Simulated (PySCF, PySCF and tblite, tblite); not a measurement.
# C₂H₅NS: a path driven as rotation about a bond, and NMR exchange

How fast is rotation about a bond in C₂H₅NS (`CNC=S`), and when do the exchanging lines merge?

Computed with tblite 0.8.0 (tight binding) and PySCF 2.14.0 (DFT, with response routines of our own); each step states its level. Atoms count from 0 throughout.

### 1 The starting structure

9 atoms, charge 0, multiplicity 1; geometry from: force field or distance geometry start.

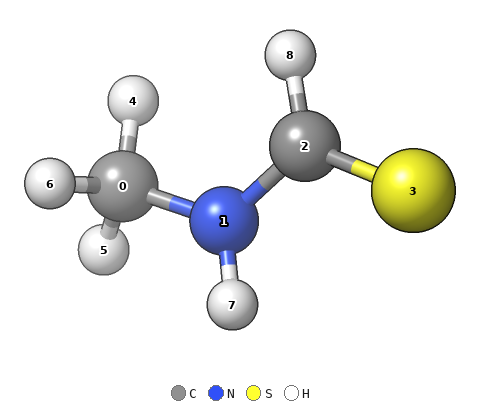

The starting geometry (carbon grey, nitrogen blue, sulfur yellow, hydrogen white), atoms numbered.

### 2 GFN2-xTB relaxation, start minimum

Job settings and geometry (Å):

```
{"job": {"xc": "GFN2-xTB", "basis": "xTB", "kind": "relax"}, "charge": 0, "multiplicity": 1}
C     -1.155500     0.083400     0.077700
N      0.148000    -0.455400     0.279600
C      1.313900     0.236600     0.070800
S      2.783500    -0.387700     0.472300
H     -1.130500     0.914000    -0.624900
H     -1.816500    -0.708600    -0.302900
H     -1.544900     0.446000     1.034900
H      0.255700    -1.344900     0.772800
H      1.160000     1.222600    -0.400500
```

Launch:

```console
> OMP_NUM_THREADS=1 python ens_run.py task.json out
```

This one command runs the whole study; its stages follow in the order run.

The log of the run:

```text
step      E/eV     max force
  0    -353.16580    2.063
  1    -353.21544    0.598
  2    -353.22659    0.311
  3    -353.23138    0.139
  4    -353.23253    0.107
  5    -353.23389    0.092
  6    -353.23446    0.073
  7    -353.23508    0.060
  8    -353.23532    0.055
  9    -353.23551    0.048
 10    -353.23569    0.037
 11    -353.23585    0.042
 12    -353.23595    0.039
 13    -353.23605    0.037
 14    -353.23618    0.044
 15    -353.23635    0.040
 16    -353.23650    0.037
 17    -353.23659    0.036
 18    -353.23669    0.034
 19    -353.23684    0.048
 20    -353.23706    0.056
 21    -353.23734    0.053
 22    -353.23764    0.043
 23    -353.23795    0.051
 24    -353.23826    0.057
 25    -353.23850    0.049
 26    -353.23866    0.035
 27    -353.23875    0.029
 28    -353.23883    0.032
 29    -353.23893    0.034
 30    -353.23906    0.038
 31    -353.23920    0.042
 32    -353.23935    0.047
 33    -353.23956    0.054
 34    -353.23989    0.058
 35    -353.24030    0.051
 36    -353.24061    0.043
 37    -353.24084    0.043
 38    -353.24099    0.048
 39    -353.24119    0.036
 40    -353.24129    0.036
 41    -353.24141    0.038
 42    -353.24158    0.037
 43    -353.24171    0.024
 44    -353.24178    0.022
 45    -353.24183    0.020
 46    -353.24189    0.024
 47    -353.24196    0.026
 48    -353.24204    0.023
 49    -353.24211    0.021
 50    -353.24216    0.021
 51    -353.24219    0.021
 52    -353.24223    0.014
 53    -353.24225    0.010
 54    -353.24226    0.006
 55    -353.24226    0.004
 56    -353.24226    0.003
 57    -353.24226    0.002
```

Relaxing gained 0.076 eV and moved the atoms by 0.16 Å on average (rms).

### 3 Relaxed scan, rotation

Job settings and geometry (Å):

```
{"job": {"xc": "GFN2-xTB", "basis": "xTB", "coordinate": [["t", [3, 2, 1, 0], 0.25], ["t", [3, 2, 1, 7], 0.25], ["t", [8, 2, 1, 0], 0.25], ["t", [8, 2, 1, 7], 0.25]], "kind": "drive"}, "charge": 0, "multiplicity": 1}
C     -1.159269     0.085029     0.102013
N      0.165106    -0.390351     0.395106
C      1.302127     0.197598     0.031102
S      2.780311    -0.389864     0.391584
H     -1.092455     1.011452    -0.465292
H     -1.709750    -0.651771    -0.487641
H     -1.711680     0.274888     1.025201
H      0.249915    -1.248803     0.923782
H      1.189256     1.117816    -0.535848
```

The log of the run:

```text
point  coordinate     E/eV
  0     14.200     -353.19690
  1     28.500     -353.06751
  2     42.900     -352.86470
  3     57.900     -352.61968
  4     73.700     -352.40480
  5     90.100     -352.31928
  6    106.400     -352.41201
  7    122.000     -352.62365
  8    136.900     -352.85111
  9    151.500     -353.03972
 10    165.700     -353.15792
 11    180.000     -353.19366
```

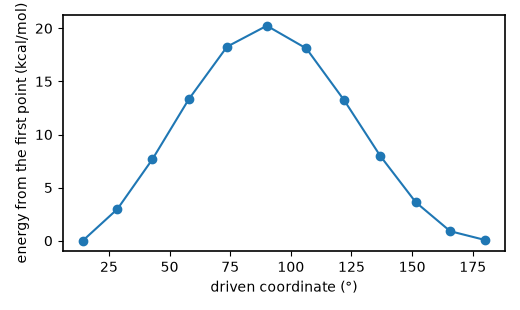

Energy along the scan.

### 4 Nudged elastic band, leg 1

The job, as its differences from that of step 3:

```diff
@@ -1,2 +1,2 @@
-{"job": {"xc": "GFN2-xTB", "basis": "xTB", "coordinate": [["t", [3, 2, 1, 0], 0.25], ["t", [3, 2, 1, 7], 0.25], ["t", [8, 2, 1, 0], 0.25], ["t", [8, 2, 1, 7], 0.25]], "kind": "drive"}, "charge": 0, "multiplicity": 1}
+{"job": {"xc": "GFN2-xTB", "basis": "xTB", "kind": "neb"}, "charge": 0, "multiplicity": 1}
 C     -1.159269     0.085029     0.102013
```

The log of the run:

```text
image   E - E0 / eV
  0       0.0000
  1       0.1526
  2       0.5907
  3       0.9227
  4       0.3286
  5       0.0505
  6       0.0328
```

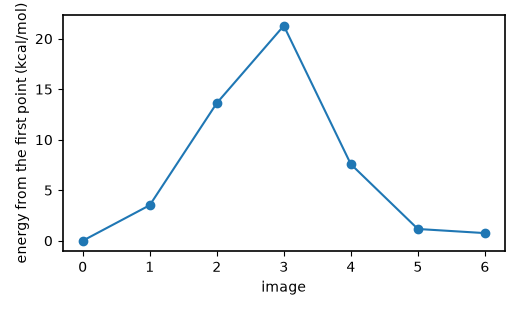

Energy along the band.

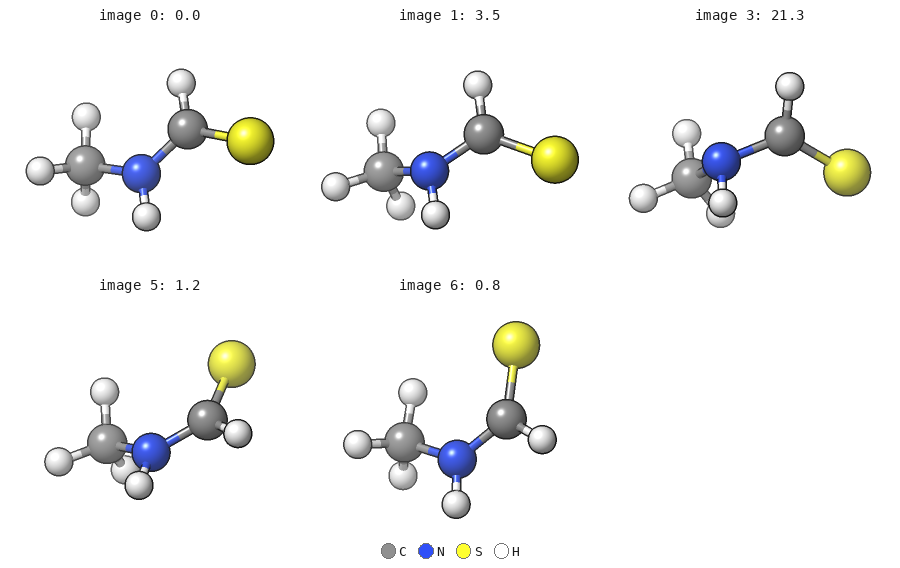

Images along the band, with energies in kcal/mol.

### 5 Saddle search, leg 1

Job settings and geometry (Å):

```
{"job": {"xc": "GFN2-xTB", "basis": "xTB", "kind": "saddle"}, "charge": 0, "multiplicity": 1}
C     -1.084787    -0.044381    -0.123076
N      0.096447     0.191613     0.706464
C      1.282908     0.291992    -0.035196
S      1.916767    -0.851984    -0.988973
H     -1.217299     0.813410    -0.781351
H     -1.005859    -0.950127    -0.735955
H     -1.949838    -0.124267     0.531004
H      0.176917    -0.579529     1.368278
H      1.784745     1.253273     0.058806
```

The log of the run:

```text
step      E/eV     max force
  0    -352.31952   0.0067
  1    -352.31957   0.0014
lowest wavenumbers (cm-1): -400.0 197.2 234.6 470.1 729.2 746.9
```

Point group C1; 1 imaginary mode, 400i cm⁻¹, carried by H8, H7, C2, N1. Steps downhill from it reached both ends.

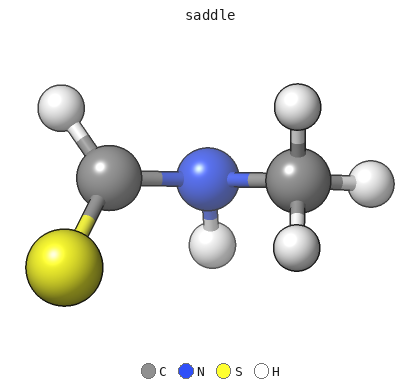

The saddle point.

### 6 Saddle search, other pyramid

Job settings and geometry (Å):

```
{"job": {"xc": "GFN2-xTB", "basis": "xTB", "kind": "saddle"}, "charge": 0, "multiplicity": 1}
C      0.295084     0.352996     2.144257
N      0.096099     0.194223     0.704082
C      1.283896     0.290629    -0.035895
S      1.918094    -0.856161    -0.986093
H      0.917847    -0.469020     2.495442
H      0.778375     1.300519     2.410653
H     -0.675614     0.293019     2.630811
H     -0.553895     0.914964     0.392504
H      1.788315     1.250561     0.057910
```

The log of the run:

```text
step      E/eV     max force
  0    -352.22774   0.5804
  1    -352.25095   0.1555
  2    -352.25190   0.0352
  3    -352.25188   0.0066
  4    -352.25188   0.0014
lowest wavenumbers (cm-1): -337.3 197.4 260.2 379.5 629.0 818.7
```

Point group C1; 1 imaginary mode, 337i cm⁻¹, carried by H8, C2, H7, C0. Steps downhill from it reached both ends.

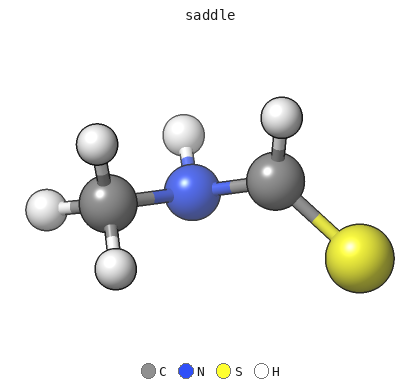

The saddle point.

### 7 DFT refinement, start: PBE0-D3(BJ)/def2-SVP

Job settings and geometry (Å):

```
{"job": {"xc": "PBE0", "basis": "def2-SVP", "kind": "refine"}, "charge": 0, "multiplicity": 1}
C     -1.159269     0.085029     0.102013
N      0.165106    -0.390351     0.395106
C      1.302127     0.197598     0.031102
S      2.780311    -0.389864     0.391584
H     -1.092455     1.011452    -0.465292
H     -1.709750    -0.651771    -0.487641
H     -1.711680     0.274888     1.025201
H      0.249915    -1.248803     0.923782
H      1.189256     1.117816    -0.535848
```

The log of the run:

```text
step      E/eV     max force
  0    -14466.72145   0.7467
  1    -14466.74934   0.3010
  2    -14466.75106   0.0153
  3    -14466.75107   0.0051
```

It took 8.5 s on 1 thread of Intel Xeon 6975P-C, shared host; peak memory 0.43 GiB.

Relaxing gained 0.030 eV and moved the atoms by 0.03 Å on average (rms).

**DFT refinement, saddle of leg 1: PBE0-D3(BJ)/def2-SVP**

Job settings and geometry (Å):

```
{"job": {"xc": "PBE0", "basis": "def2-SVP", "kind": "refine"}, "charge": 0, "multiplicity": 1}
C     -1.085656    -0.044316    -0.123843
N      0.096099     0.194223     0.704082
C      1.283896     0.290629    -0.035895
S      1.918094    -0.856161    -0.986093
H     -1.224783     0.816954    -0.776325
H     -1.003611    -0.945954    -0.742433
H     -1.948593    -0.133164     0.531926
H      0.176237    -0.572771     1.370672
H      1.788315     1.250561     0.057910
```

The log of the run:

```text
step      E/eV     max force
  0    -14465.62346   0.5870
  1    -14465.63988   0.1533
  2    -14465.64022   0.0152
  3    -14465.64022   0.0041
```

It took 8.2 s on 1 thread of Intel Xeon 6975P-C, shared host; peak memory 0.44 GiB.

Gain 0.017 eV; displacement 0.03 Å root mean square.

DFT refinement: PBE0-D3(BJ)/def2-SVP:

Job settings and geometry (Å):

```
{"job": {"xc": "PBE0", "basis": "def2-SVP", "kind": "refine"}, "charge": 0, "multiplicity": 1}
C      0.299187     0.339393     2.133009
N      0.086755     0.214858     0.695693
C      1.278060     0.331295    -0.035568
S      1.900157    -0.889625    -0.878843
H      0.925699    -0.490216     2.458439
H      0.785381     1.282275     2.421217
H     -0.665132     0.267187     2.630425
H     -0.574479     0.926662     0.388972
H      1.812573     1.289901     0.000326
```

The log of the run:

```text
step      E/eV     max force
  0    -14465.56946   0.6303
  1    -14465.58786   0.2242
  2    -14465.58982   0.0686
  3    -14465.58847   0.0464
  4    -14465.59018   0.0220
  5    -14465.59019   0.0055
```

It took 13 s on 1 thread of Intel Xeon 6975P-C, shared host; peak memory 0.45 GiB.

The energy fell by 0.021 eV, and the atoms moved 0.04 Å (root mean square).

### 8 DFT refinement, end: PBE0-D3(BJ)/def2-SVP

Job settings and geometry (Å):

```
{"job": {"xc": "PBE0", "basis": "def2-SVP", "kind": "refine"}, "charge": 0, "multiplicity": 1}
C     -1.067365    -0.242109    -0.017749
N      0.145989    -0.021584     0.724083
C      1.309794     0.315059     0.163646
S      1.572640     0.535958    -1.431495
H     -0.848376    -0.085284    -1.072965
H     -1.426657    -1.261974     0.129935
H     -1.842570     0.457890     0.298702
H      0.097431    -0.132999     1.725818
H      2.127050     0.443223     0.868107
```

The log of the run:

```text
step      E/eV     max force
  0    -14466.77042   0.6062
  1    -14466.79797   0.2010
  2    -14466.79981   0.0170
  3    -14466.79983   0.0024
```

It took 9.2 s on 1 thread of Intel Xeon 6975P-C, shared host; peak memory 0.45 GiB.

Relaxing gained 0.029 eV and moved the atoms by 0.03 Å on average (rms).

### 9 Shieldings, start: PBE0/pcSseg-2

Job settings and geometry (Å):

```
{"job": {"kind": "nmr", "xc": "PBE0", "basis": "pcSseg-2", "pop": false}, "charge": 0, "multiplicity": 1}
C     -1.157036     0.083301     0.102901
N      0.162839    -0.403692     0.401435
C      1.312259     0.179570     0.042976
S      2.819275    -0.369166     0.380058
H     -1.076031     1.016401    -0.470947
H     -1.729230    -0.640427    -0.500454
H     -1.728169     0.295612     1.021602
H      0.258164    -1.265696     0.931498
H      1.151491     1.110091    -0.529060
```

The log of the run:

```text
coarse grid: 7960 points
cycle   1  E = -531.8795892336  dE =  4.159e-01  |g| = 3.430e-01  |ddm| = 2.014e+00
cycle   2  E = -531.7847043743  dE =  9.488e-02  |g| = 6.831e-01  |ddm| = 1.180e+00
cycle   3  E = -531.9216176154  dE = -1.369e-01  |g| = 9.973e-02  |ddm| = 7.402e-01
cycle   4  E = -531.9238585168  dE = -2.241e-03  |g| = 3.385e-02  |ddm| = 1.011e-01
cycle   5  E = -531.9241171797  dE = -2.587e-04  |g| = 4.604e-03  |ddm| = 2.879e-02
cycle   6  E = -531.9241194675  dE = -2.288e-06  |g| = 3.813e-03  |ddm| = 5.738e-03
cycle   7  E = -531.9241224715  dE = -3.004e-06  |g| = 4.684e-04  |ddm| = 2.262e-03
final grid: 72016 points
cycle   8  E = -531.9308331423  dE = -4.491e-05  |g| = 9.285e-03  |ddm| = 2.492e-02
cycle   9  E = -531.9307713612  dE =  6.178e-05  |g| = 1.762e-02  |ddm| = 2.020e-02
cycle  10  E = -531.9308539656  dE = -8.260e-05  |g| = 1.586e-03  |ddm| = 1.549e-02
cycle  11  E = -531.9308545651  dE = -5.995e-07  |g| = 2.737e-04  |ddm| = 1.224e-03
cycle  12  E = -531.9308545807  dE = -1.565e-08  |g| = 8.404e-05  |ddm| = 2.698e-04
cycle  13  E = -531.9308545826  dE = -1.833e-09  |g| = 3.550e-05  |ddm| = 1.378e-04
cycle  14  E = -531.9308545828  dE = -2.462e-10  |g| = 8.753e-06  |ddm| = 2.105e-05
converged SCF energy = -531.9308545828

GIAO shielding tensors (ppm)
atom      isotropic    diamagn.    paramagn.     s11        s22        s33       span
  0 C      148.115     240.714     -92.598    127.422    130.879    186.045     58.623
  1 N      103.386     318.344    -214.958    -32.277    147.645    194.792    227.069
  2 C      -19.980     246.470    -266.450   -170.128      5.720    104.468    274.596
  3 S      185.106    1057.362    -872.256   -202.163    140.760    616.720    818.883
  4 H       27.935      29.968      -2.034     24.818     27.454     31.533      6.715
  5 H       28.285      28.722      -0.437     24.085     26.432     34.338     10.253
  6 H       28.284      28.400      -0.115     24.084     26.432     34.338     10.254
  7 H       24.886      31.291      -6.405     20.769     25.067     28.821      8.052
  8 H       22.289      29.730      -7.440     18.525     19.656     28.687     10.162
```

Wall time 12 s (1 thread of Intel Xeon 6975P-C, shared host); peak memory 0.82 GiB.

Key values: HOMO -6.16 eV, LUMO -0.95 eV; dipole 5.02 D.

### 10 Shieldings, saddle of leg 1: PBE0/pcSseg-2

Job settings and geometry (Å):

```
{"job": {"kind": "nmr", "xc": "PBE0", "basis": "pcSseg-2", "pop": false}, "charge": 0, "multiplicity": 1}
C     -1.091300    -0.047044    -0.122593
N      0.089031     0.205437     0.694891
C      1.301176     0.285516    -0.037173
S      1.927439    -0.853970    -1.000285
H     -1.270072     0.812670    -0.786122
H     -1.012478    -0.954620    -0.750626
H     -1.964937    -0.142635     0.537653
H      0.184517    -0.548555     1.376010
H      1.836623     1.243201     0.088245
```

The log of the run:

```text
coarse grid: 7960 points
cycle   1  E = -531.8504427538  dE =  3.522e-01  |g| = 3.488e-01  |ddm| = 2.021e+00
cycle   2  E = -531.8023546253  dE =  4.809e-02  |g| = 5.663e-01  |ddm| = 6.953e-01
cycle   3  E = -531.8804837197  dE = -7.813e-02  |g| = 1.204e-01  |ddm| = 4.692e-01
cycle   4  E = -531.8835179710  dE = -3.034e-03  |g| = 5.076e-02  |ddm| = 1.264e-01
cycle   5  E = -531.8841461993  dE = -6.282e-04  |g| = 9.537e-03  |ddm| = 4.114e-02
cycle   6  E = -531.8841653152  dE = -1.912e-05  |g| = 2.878e-03  |ddm| = 1.017e-02
cycle   7  E = -531.8841668845  dE = -1.569e-06  |g| = 6.444e-04  |ddm| = 2.449e-03
final grid: 72016 points
cycle   8  E = -531.8912139033  dE = -4.351e-05  |g| = 9.860e-03  |ddm| = 2.652e-02
cycle   9  E = -531.8911395885  dE =  7.431e-05  |g| = 1.915e-02  |ddm| = 1.989e-02
cycle  10  E = -531.8912371499  dE = -9.756e-05  |g| = 2.158e-03  |ddm| = 1.526e-02
cycle  11  E = -531.8912383301  dE = -1.180e-06  |g| = 2.659e-04  |ddm| = 1.666e-03
cycle  12  E = -531.8912383451  dE = -1.497e-08  |g| = 9.243e-05  |ddm| = 2.560e-04
cycle  13  E = -531.8912383465  dE = -1.450e-09  |g| = 4.095e-05  |ddm| = 7.763e-05
cycle  14  E = -531.8912383469  dE = -3.827e-10  |g| = 5.932e-06  |ddm| = 3.054e-05
converged SCF energy = -531.8912383469

GIAO shielding tensors (ppm)
atom      isotropic    diamagn.    paramagn.     s11        s22        s33       span
  0 C      142.925     240.979     -98.055    110.155    138.314    180.305     70.150
  1 N      164.797     317.018    -152.221     84.733    176.691    232.968    148.235
  2 C      -92.622     245.443    -338.066   -305.713    -78.365    106.211    411.924
  3 S     -560.874    1057.728   -1618.601  -1752.264   -616.980    686.622   2438.886
  4 H       28.960      29.602      -0.642     24.748     27.487     34.645      9.898
  5 H       27.994      29.978      -1.984     23.625     27.525     32.831      9.206
  6 H       28.452      28.979      -0.527     25.264     26.770     33.321      8.057
  7 H       30.005      31.936      -1.930     23.937     27.268     38.810     14.873
  8 H       20.004      27.677      -7.673     15.859     17.461     26.691     10.831
```

It took 14 s on 1 thread of Intel Xeon 6975P-C, shared host; peak memory 0.83 GiB.

In short: HOMO -6.79 eV, LUMO -2.46 eV; dipole 1.56 D.

Orbitals, density, ELF and potential are computed afterwards from the orbital file.

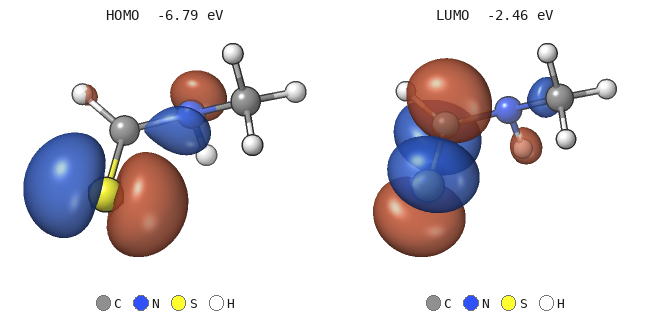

Frontier orbitals at PBE0/pcSseg-2; each surface holds 70 % of the orbital's density, blue and red mark the sign.

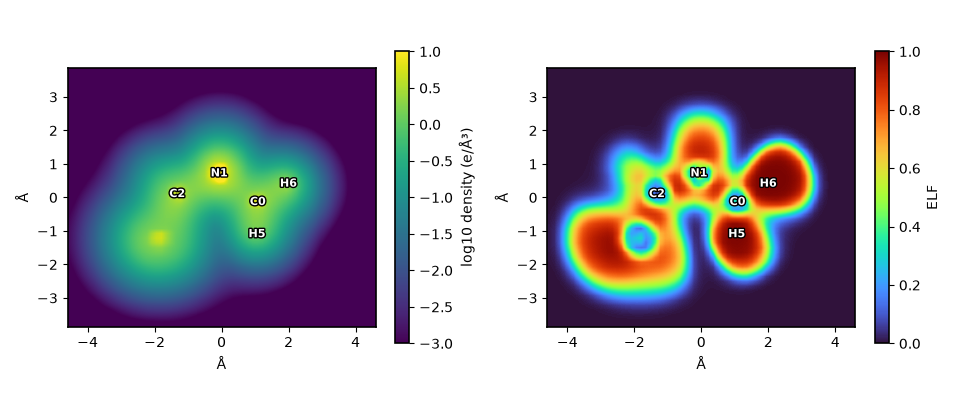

Density (left) and ELF (right) in a plane through or near 5 of the atoms.

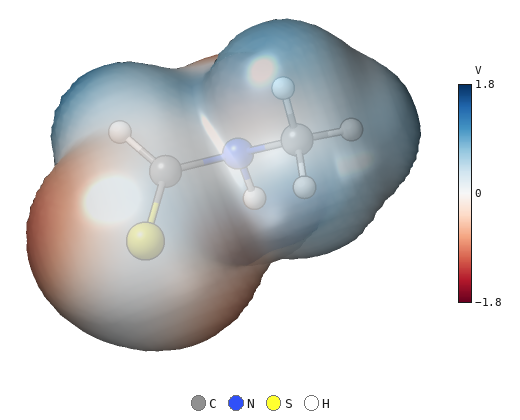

The potential that a unit positive charge feels on the 0.002 e/bohr³ surface, from -1.11 V near N1 to 1.80 V near H7.

### 11 Shieldings, end: PBE0/pcSseg-2

Job settings and geometry (Å):

```
{"job": {"kind": "nmr", "xc": "PBE0", "basis": "pcSseg-2", "pop": false}, "charge": 0, "multiplicity": 1}
C     -1.081687    -0.245525    -0.010271
N      0.145093    -0.017329     0.707658
C      1.315823     0.316517     0.145674
S      1.636614     0.543064    -1.447319
H     -0.878342    -0.081276    -1.077321
H     -1.439312    -1.277574     0.133862
H     -1.868402     0.451551     0.319366
H      0.128480    -0.117731     1.715314
H      2.109667     0.436484     0.901119
```

The log of the run:

```text
coarse grid: 7960 points
cycle   1  E = -531.8780684538  dE =  4.198e-01  |g| = 3.560e-01  |ddm| = 2.016e+00
cycle   2  E = -531.7780889036  dE =  9.998e-02  |g| = 6.975e-01  |ddm| = 1.298e+00
cycle   3  E = -531.9218613752  dE = -1.438e-01  |g| = 1.070e-01  |ddm| = 8.539e-01
cycle   4  E = -531.9243419441  dE = -2.481e-03  |g| = 3.832e-02  |ddm| = 1.025e-01
cycle   5  E = -531.9246771955  dE = -3.353e-04  |g| = 5.511e-03  |ddm| = 3.199e-02
cycle   6  E = -531.9246819333  dE = -4.738e-06  |g| = 3.866e-03  |ddm| = 8.130e-03
cycle   7  E = -531.9246850410  dE = -3.108e-06  |g| = 6.872e-04  |ddm| = 2.583e-03
final grid: 72016 points
cycle   8  E = -531.9316565542  dE = -5.013e-05  |g| = 9.044e-03  |ddm| = 2.642e-02
cycle   9  E = -531.9316018268  dE =  5.473e-05  |g| = 1.672e-02  |ddm| = 1.990e-02
cycle  10  E = -531.9316759730  dE = -7.415e-05  |g| = 1.712e-03  |ddm| = 1.546e-02
cycle  11  E = -531.9316766942  dE = -7.213e-07  |g| = 2.771e-04  |ddm| = 1.457e-03
cycle  12  E = -531.9316767087  dE = -1.443e-08  |g| = 1.052e-04  |ddm| = 2.954e-04
cycle  13  E = -531.9316767111  dE = -2.396e-09  |g| = 4.946e-05  |ddm| = 1.359e-04
cycle  14  E = -531.9316767116  dE = -5.352e-10  |g| = 8.279e-06  |ddm| = 3.164e-05
converged SCF energy = -531.9316767116

GIAO shielding tensors (ppm)
atom      isotropic    diamagn.    paramagn.     s11        s22        s33       span
  0 C      156.720     241.510     -84.789    125.889    163.203    181.069     55.180
  1 N       99.351     317.808    -218.456    -34.431    153.329    179.155    213.586
  2 C      -16.906     244.527    -261.432   -173.747      6.404    116.627    290.374
  3 S      198.641    1058.398    -859.757   -326.947    154.572    768.298   1095.245
  4 H       25.704      29.334      -3.630     20.287     27.542     29.282      8.995
  5 H       28.886      28.989      -0.102     24.194     26.904     35.561     11.367
  6 H       28.884      28.955      -0.071     24.198     26.933     35.521     11.323
  7 H       25.293      31.525      -6.232     19.664     26.138     30.078     10.415
  8 H       21.886      27.467      -5.582     18.102     19.355     28.200     10.098
```

Run time: 13 s. Hardware: 1 thread of Intel Xeon 6975P-C, shared host; peak memory 0.83 GiB.

Key values: HOMO -6.15 eV, LUMO -0.89 eV; dipole 4.72 D.

[end of part 1 of 2]
